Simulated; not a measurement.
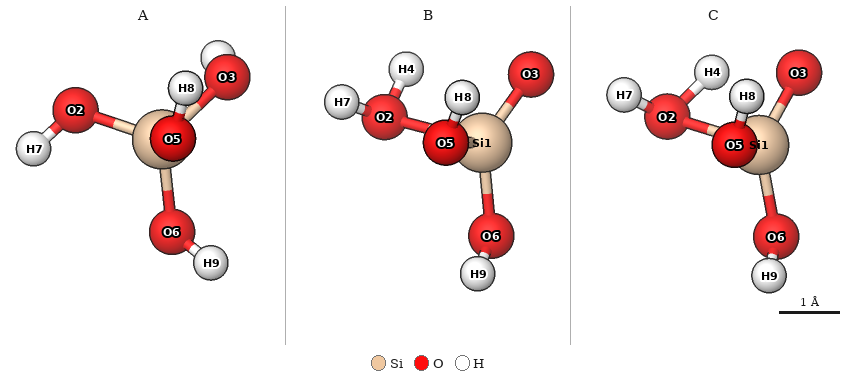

Three geometries of SiH4O4: a saddle point and the two minima that it joins, in shuffled order. The picture is a ball-and-stick view, seen from a free direction. Sticks join atoms that are closer than about 1.2 times the sum of their covalent radii (a little more with hydrogen).

Stationary points at PBE0-D4/def2-TZVP, single-point energies with CCSD(T)/CBS, PBE-D4, B2PLYP, CAM-B3LYP-D4 (def2-TZVPP where no basis is named). The energies are electronic, without zero-point or thermal terms, and both ends are the minima reached downhill from the saddle, with any fragments still in contact. CCSD(T)/CBS stands for a frozen-core estimate: MP2 correlation extrapolated from def2-TZVPP and def2-QZVPP, CCSD(T) minus MP2 from the smaller set.

Question: Which frame is the transition state, what reaction does it lead through, and what barrier is to be expected?

Answer: Frame C is the saddle point. From A over the saddle to B, a bond forms: O2–H4 (2.72 → 1.08 → 0.98 Å). A bond breaks: O3–H4 (0.96 → 1.54 → 2.23 Å). Bonds that stay but change much: Si1–O2 (1.63 → 1.86 → 1.94 Å). The saddle has one imaginary mode, 671i cm⁻¹. With CCSD(T)/CBS the barrier is 226.3 kJ/mol from A and 14.1 kJ/mol from B, and B lies 212.2 kJ/mol above A.

| level | barrier from A (kJ/mol) | barrier from B (kJ/mol) | B less A (kJ/mol) |
| --- | --- | --- | --- |
| CCSD(T)/CBS | 226.3 | 14.1 | 212.2 |
| PBE-D4 | 195.5 | 4.3 | 191.2 |
| B2PLYP | 221.5 | 12.7 | 208.8 |
| CAM-B3LYP-D4 | 225.8 | 11.6 | 214.2 |

Against CCSD(T)/CBS, CAM-B3LYP-D4 comes closest on the barrier from A (−0.6 kJ/mol) and PBE-D4 misses most (−30.8 kJ/mol).

Time and hardware: 12 of the runs behind this (inputs of 9 atoms) needed 1.3 to 78 s of wall time each (median 2.6 s), on 4 threads of Arm Neoverse V2. Among them: PBE-D4/def2-TZVPP (3 runs), 1.3 to 1.4 s each; CAM-B3LYP-D4/def2-TZVPP (3 runs), 1.9 s each; PBE0-D4/def2-TZVP vibrational analysis (3 runs), 74 to 78 s each. Launch command: `dft run in.yaml --threads 4 --pin off --events-out ev --progress --plain --max-ram 9574MiB`. This isn't a like-for-like benchmark. The hosts were shared, and the program was a development build.
